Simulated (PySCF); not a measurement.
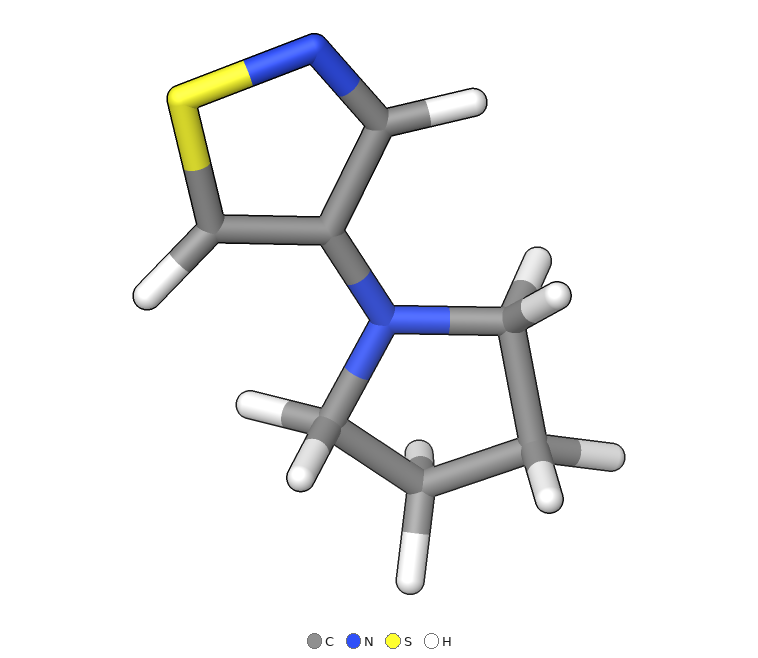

The picture shows a molecular structure as a stick model. Every bond is drawn as one stick, whatever its order.

The geometry was computed by an optimisation with PBE0-D3(BJ)/def2-SVP. No frequency run is at hand to confirm it as a minimum.

Identify the structure.

It has 20 atoms: 7 carbon, 10 hydrogen, 2 nitrogen and 1 sulfur (C₇H₁₀N₂S). SMILES: `c1nscc1N1CCCC1`. Independent rings (smallest set): 2 of 5 members, 1 of them aromatic. Coordination: 3 C trigonal planar; 1 N bent; 1 S bent; 1 N trigonal planar; 4 C tetrahedral.

The parts below concern this one geometry. Atoms keep their numbers from picture to picture.

**Geometry**

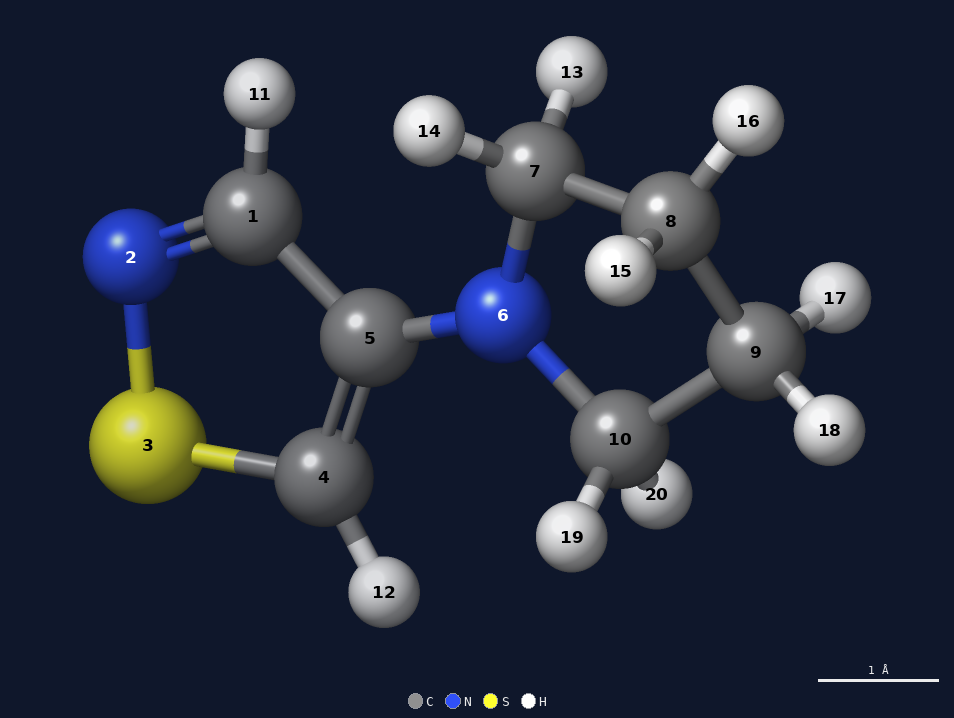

Atoms carry their numbers in the input. No frequency run is at hand to confirm it as a minimum.

Give the bond lengths. Leave out bonds to hydrogen.

| bond | length (Å) | order |
| --- | --- | --- |
| C1–N2 | 1.310 | aromatic |
| C1–C5 | 1.438 | aromatic |
| N2–S3 | 1.650 | aromatic |
| S3–C4 | 1.715 | aromatic |
| C4–C5 | 1.386 | aromatic |
| C5–N6 | 1.364 | single |
| N6–C7 | 1.447 | single |
| N6–C10 | 1.443 | single |
| C7–C8 | 1.527 | single |
| C8–C9 | 1.527 | single |
| C9–C10 | 1.525 | single |

**Ring current**

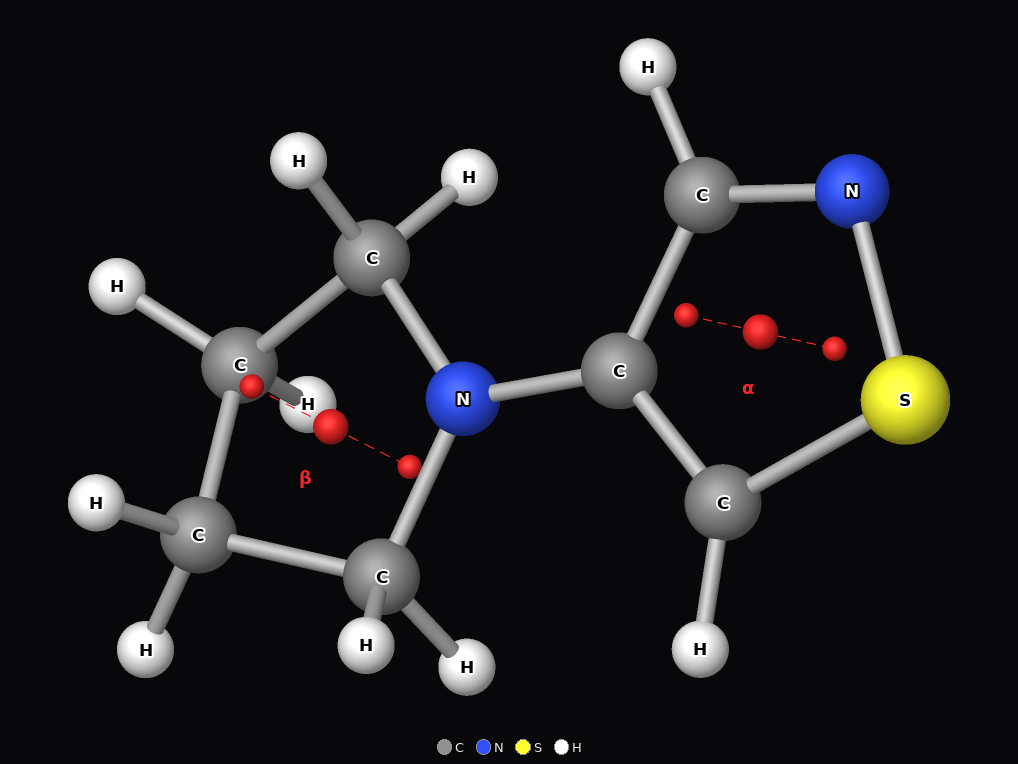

The small points mark where nucleus-independent chemical shifts (NICS) were computed: at the centre of each lettered ring and 1 Å above and below it. No frequency run is at hand to confirm it as a minimum. Method: GIAO PBE0/pcSseg-1 NMR shielding, non-relativistic, IEF-PCM tetrahydrofuran (PySCF 2.14.0).

Give NICS(0), NICS(1) and the out-of-plane component NICS(1)zz for each ring (means of the two sides).

```json
{"ring": "α", "members": "C3NS", "NICS(0)": "−12.7", "NICS(1)": "−11.1", "NICS(1)zz": "−26.3"}
{"ring": "β", "members": "C4N", "NICS(0)": "−7.2", "NICS(1)": "−3.2", "NICS(1)zz": "−2.9"}
```

Values in ppm.

What do the values say about the ring currents?

Answer. Ring α: diatropic, as in an aromatic ring. Ring β: weak, as in a non-aromatic ring. NICS is one index among several.

**Quadrupole coupling**

No frequency run is at hand to confirm it as a minimum. Electric field gradients from the ground-state density, PBE0/pcSseg-1 in chloroform (IEF-PCM) (PySCF 2.14.0), non-relativistic apart from any core potentials.

Give the largest field-gradient component, the quadrupole coupling constant and the asymmetry for 14N at N2 (Q = 20.44 mb), 33S at S3 (Q = −67.81 mb), 14N at N6 (Q = 20.44 mb), 2H at H11 (Q = 2.86 mb), 2H at H12 (Q = 2.86 mb).

| atom | V_zz (a.u.) | e²qQ/h (MHz) | η |
| --- | --- | --- | --- |
| N2 | −0.907 | −4.35 | 0.36 |
| S3 | 2.330 | −37.1 | 0.60 |
| N6 | −1.290 | −6.20 | 0.01 |
| H11 | 0.299 | 0.201 | 0.08 |
| H12 | 0.315 | 0.212 | 0.12 |

**Electronic properties**

No frequency run is at hand to confirm it as a minimum. Properties computed with PBE0/pcSseg-1 in chloroform (IEF-PCM) (PySCF 2.14.0).

Estimate the HOMO energy (Kohn–Sham orbital).

Answer. −5.55 eV.

Estimate the LUMO energy (Kohn–Sham orbital).

Answer. −0.70 eV.

Estimate the dipole moment.

Answer. 5.46 D.

Wall times with 20 atoms in the input: PBE0/pcSseg-1 NMR shielding (2 runs), 74 to 79 s each; PBE0-D3(BJ)/def2-SVP geometry optimisation, 4.3 min. They ran on one thread (processor not recorded). The times give a sense of scale, and aren't a controlled comparison.
